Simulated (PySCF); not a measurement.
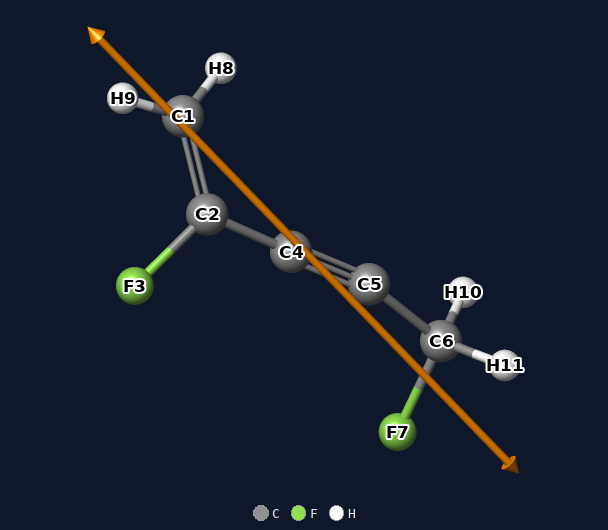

The double arrow shows the direction of the transition dipole to excited singlet state 1 (its length means nothing). Geometry: a frame of a GFN2-xTB molecular-dynamics simulation, not a minimum. Level of theory: TDDFT PBE0/def2-SVPD, vertical, gas phase, core orbitals frozen in the response (PySCF 2.14.0).

Question: How is the transition polarised?

Answer: Close to the long direction C1···F7.

Question: Give its energy, strength and character.

Answer: 4.86 eV (255 nm), oscillator strength 0.018, mainly HOMO → LUMO+1 (weight 0.85); transition dipole 1.00 D.

The TDDFT PBE0/def2-SVPD run behind this (11 atoms in its input) took 40 s of wall time on one thread (processor not recorded).
